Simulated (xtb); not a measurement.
**GFN0-xTB run of C4H10N (SMILES C[CH]NCC)**

What is the energy change on altering one bond length of C4H10N at GFN0-xTB? 

Program for the calculation: xtb 6.7.1.

7 further runs of the same task are left out: 7 set aside as unsound or not needed.

## Step 1: The system as given

C4H10N: 15 atoms, total charge 0, spin state doublet. As SMILES, `C[CH]NCC`. The coordinates come from a GFN2-xTB relaxation. This is one conformer, not always the lowest.

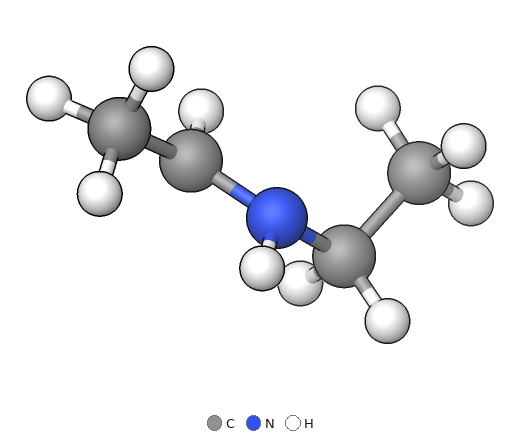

Viewed from a chosen angle; carbon grey, nitrogen blue, hydrogen white.

## Step 2: Energy and forces at GFN0-xTB

Input file start.xyz:

```xyz
15
C4H10N
C     -0.287730     0.037970     2.426910
C     -0.563260     0.125220     0.970590
N      0.262920    -0.590860     0.104190
C     -0.038620    -0.600100    -1.310860
C      0.496610     0.662190    -1.986220
H      0.628010     0.571040     2.720480
H     -1.113460     0.471570     2.987850
H     -0.167310    -1.002260     2.734750
H     -0.962410     1.040890     0.570190
H      0.542710    -1.484980     0.483130
H      0.438500    -1.474720    -1.759650
H     -1.122370    -0.672620    -1.488280
H      0.021700     1.545440    -1.569160
H      1.569200     0.742370    -1.830060
H      0.295510     0.628840    -3.053860
```

Started as:

```
$ xtb start.xyz --json --grad -c 0 -u 1 --gfn 0 | tee run.log
```

What it wrote:

```text
* xtb version 6.7.1
[...]
          :  # basis functions                  40          :
[...]
          :  # electrons                        31          :
[...]
 Zeroth order Hamiltonian       ...        0 min,  0.000 sec ( 10.655%)
[...]
         ::                     SUMMARY                     ::
         :::::::::::::::::::::::::::::::::::::::::::::::::::::
         :: total energy             -16.917030554670 Eh    ::
         :: gradient norm              0.013660370644 Eh/a0 ::
         :: HOMO-LUMO gap              4.390440770206 eV    ::
         ::.................................................::
         :: H0 energy                -17.079285110192 Eh    ::
         :: repulsion energy           0.248878439139 Eh    ::
         :: electrostat energy        -0.057505360605 Eh    ::
         :: -> Gsolv                   0.000000000000 Eh    ::
         ::    -> Gsasa                0.000000000000 Eh    ::
         ::    -> Gshift               0.000000000000 Eh    ::
         :: dispersion energy         -0.003636436172 Eh    ::
         :: short-range corr.         -0.025482086839 Eh    ::
         :: add. restraining           0.000000000000 Eh    ::
         :: total charge               0.000000000000 e     ::
         :::::::::::::::::::::::::::::::::::::::::::::::::::::
[...]
        16        1.0000           -0.3252140              -8.8495 (HOMO)
        17                         -0.1638683              -4.4591 (LUMO)
[...]
     #   Z          covCN         q      C6AA      α(0)
     1   6 C        3.752    -0.356    31.471     8.096
     2   6 C        2.821     0.180    25.483     8.245
     3   7 N        2.682    -0.848    43.455     9.870
     4   6 C        3.738     0.255    18.770     6.256
     5   6 C        3.752    -0.400    32.727     8.256
     6   1 H        0.923     0.126     1.567     1.958
     7   1 H        0.925     0.099     1.791     2.093
     8   1 H        0.924     0.118     1.627     1.995
     9   1 H        0.926     0.064     2.147     2.291
    10   1 H        0.860     0.327     0.639     1.252
    11   1 H        0.924     0.024     2.677     2.559
    12   1 H        0.923     0.025     2.653     2.547
    13   1 H        0.925     0.135     1.494     1.911
    14   1 H        0.925     0.149     1.401     1.851
[...]
     #   Z sym  total        # sym  WBO       # sym  WBO       # sym  WBO
 ---------------------------------------------------------------------------
     1   6 C    3.978 --     2 C    1.053     7 H    0.977     8 H    0.973
                             6 H    0.954
     2   6 C    3.414 --     3 N    1.304     1 C    1.053     9 H    0.982
     3   7 N    3.282 --     2 C    1.304     4 C    0.967    10 H    0.957
     4   6 C    3.951 --     5 C    1.016    11 H    0.981    12 H    0.970
                             3 N    0.967
     5   6 C    3.980 --     4 C    1.016    15 H    0.983    14 H    0.982
                            13 H    0.981
     6   1 H    0.989 --     1 C    0.954
     7   1 H    0.988 --     1 C    0.977
     8   1 H    0.986 --     1 C    0.973
     9   1 H    0.989 --     2 C    0.982
    10   1 H    0.971 --     3 N    0.957
[...]
          | TOTAL ENERGY              -16.917030554670 Eh   |
          | GRADIENT NORM               0.013660370644 Eh/α |
          | HOMO-LUMO GAP               4.390440770206 eV   |
           -------------------------------------------------
[...]
```

Standard error:

```text
normal termination of xtb
```

It took 0.029 s on 1 thread of Intel Xeon Platinum 8488C (Sapphire Rapids), shared host.

## Step 3: The distorted shape, same level

Input file struc.xyz:

```xyz
15

C     -0.24640600     0.02488400     2.64532900
C     -0.56326000     0.12522000     0.97059000
N      0.26292000    -0.59086000     0.10419000
C     -0.03862000    -0.60010000    -1.31086000
C      0.49661000     0.66219000    -1.98622000
H      0.66933400     0.55795400     2.93889900
H     -1.07213600     0.45848400     3.20626900
H     -0.12598600    -1.01534600     2.95316900
H     -0.96241000     1.04089000     0.57019000
H      0.54271000    -1.48498000     0.48313000
H      0.43850000    -1.47472000    -1.75965000
H     -1.12237000    -0.67262000    -1.48828000
H      0.02170000     1.54544000    -1.56916000
H      1.56920000     0.74237000    -1.83006000
H      0.29551000     0.62884000    -3.05386000
```

Started as:

```
$ xtb -c 0 --uhf 1 --grad --gfn 0 -P 1 -- struc.xyz | tee out.txt
```

What it wrote:

```text
* xtb version 6.7.1
[...]
          :  # basis functions                  40          :
[...]
          :  # electrons                        31          :
[...]
 Zeroth order Hamiltonian       ...        0 min,  0.000 sec ( 10.724%)
[...]
         ::                     SUMMARY                     ::
         :::::::::::::::::::::::::::::::::::::::::::::::::::::
         :: total energy             -16.899141985050 Eh    ::
         :: gradient norm              0.074032555881 Eh/a0 ::
         :: HOMO-LUMO gap              4.293749735431 eV    ::
         ::.................................................::
         :: H0 energy                -17.047608438065 Eh    ::
         :: repulsion energy           0.235483244992 Eh    ::
         :: electrostat energy        -0.057940005332 Eh    ::
         :: -> Gsolv                   0.000000000000 Eh    ::
         ::    -> Gsasa                0.000000000000 Eh    ::
         ::    -> Gshift               0.000000000000 Eh    ::
         :: dispersion energy         -0.003561986533 Eh    ::
         :: short-range corr.         -0.025514800112 Eh    ::
         :: add. restraining           0.000000000000 Eh    ::
         :: total charge               0.000000000000 e     ::
         :::::::::::::::::::::::::::::::::::::::::::::::::::::
[...]
        16        1.0000           -0.3305644              -8.9951 (HOMO)
        17                         -0.1727720              -4.7014 (LUMO)
[...]
     #   Z          covCN         q      C6AA      α(0)
     1   6 C        3.694    -0.370    31.985     8.185
     2   6 C        2.765     0.171    25.684     8.273
     3   7 N        2.680    -0.846    43.371     9.860
     4   6 C        3.738     0.255    18.775     6.256
     5   6 C        3.752    -0.400    32.728     8.256
     6   1 H        0.923     0.129     1.546     1.945
     7   1 H        0.925     0.108     1.714     2.047
     8   1 H        0.924     0.122     1.595     1.975
     9   1 H        0.926     0.066     2.135     2.285
    10   1 H        0.860     0.328     0.635     1.248
    11   1 H        0.924     0.024     2.671     2.556
    12   1 H        0.923     0.026     2.643     2.542
    13   1 H        0.925     0.136     1.489     1.908
    14   1 H        0.925     0.149     1.396     1.848
[...]
     #   Z sym  total        # sym  WBO       # sym  WBO       # sym  WBO
 ---------------------------------------------------------------------------
     1   6 C    3.977 --     2 C    0.991     7 H    0.987     8 H    0.985
                             6 H    0.977
     2   6 C    3.385 --     3 N    1.346     1 C    0.991     9 H    0.986
     3   7 N    3.307 --     2 C    1.346     4 C    0.961    10 H    0.956
     4   6 C    3.948 --     5 C    1.016    11 H    0.980    12 H    0.970
                             3 N    0.961
     5   6 C    3.980 --     4 C    1.016    15 H    0.983    14 H    0.982
                            13 H    0.981
     6   1 H    0.991 --     1 C    0.977
     7   1 H    0.988 --     1 C    0.987
     8   1 H    0.987 --     1 C    0.985
     9   1 H    0.995 --     2 C    0.986
    10   1 H    0.975 --     3 N    0.956
[...]
          | TOTAL ENERGY              -16.899141985050 Eh   |
          | GRADIENT NORM               0.074032555881 Eh/α |
          | HOMO-LUMO GAP               4.293749735431 eV   |
           -------------------------------------------------
[...]
```

Standard error:

```text
normal termination of xtb
```

Run time: 0.029 s. Hardware: 1 thread of Intel Xeon Platinum 8488C (Sapphire Rapids), shared host.

## Step 4: What came out

At GFN0-xTB:

```
                                                         quantity         value
                                        first shape: total energy  -16.91703 Eh
                                       first shape: dipole moment        1.64 D
                         first shape: HOMO energy (partly filled)      -8.85 eV
                                         first shape: LUMO energy      -4.46 eV
                                   first shape: dispersion energy  -9.55 kJ/mol
                            first shape: largest force on an atom    0.377 eV/Å
                      first shape: mean polarisability (D4 model)    61.3 bohr³
                                    distorted shape: total energy  -16.89914 Eh
                                   distorted shape: dipole moment        1.94 D
                     distorted shape: HOMO energy (partly filled)      -9.00 eV
                                     distorted shape: LUMO energy      -4.70 eV
                               distorted shape: dispersion energy  -9.35 kJ/mol
                        distorted shape: largest force on an atom    2.792 eV/Å
                  distorted shape: mean polarisability (D4 model)    61.3 bohr³
energy change with the C1–C2 bond stretched from 1.485 to 1.707 Å      0.487 eV
```

In words: With the C1–C2 bond stretched from 1.485 to 1.707 Å the energy rises by 0.49 eV (11.2 kcal/mol). The first shape isn't relaxed at this level, so the change isn't measured from a minimum. The largest force (first shape) is 0.38 eV/Å: the shape isn't a stationary point for this species at this level.
